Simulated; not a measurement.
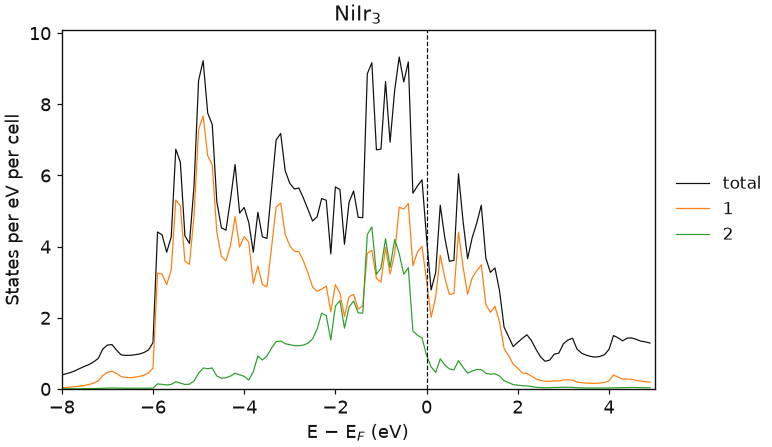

Density of states. Energies are counted from the Fermi level. The partial curves are projected on Löwdin-orthogonalised atomic shells.

The material is NiIr3, space group P-6m2 (No. 187), 4 atoms in the cell.

Computed with an electronic-structure code: DFT PBE, scalar-relativistic, plane waves, PAW, no spin polarisation, 12×12×10 k mesh, 420 eV cutoff.

Q: Assign each number in the legend. The candidates: Ir 5d, Ni 3d.

A: 1 is Ir 5d; 2 is Ni 3d.

Q: What is the density of states at the Fermi level?

A: It is a metal. The density of states at the Fermi level isn't well fixed here: it changes fast, and within 0.3 eV it runs from 2.8 to 5.9 per eV and cell.

The run has no spin polarisation, so a magnetic state may lie lower. The structure is an invented one, so it need not be a known or stable phase. Spin-orbit coupling is left out, which matters for Ir.

A run of the PBE single point behind this (4 atoms in its input) took 2.2 min (wall time) on one thread of Arm Neoverse V2, with a peak memory of 0.6 GiB. The host was shared, so the time is rough. The program was a development build.
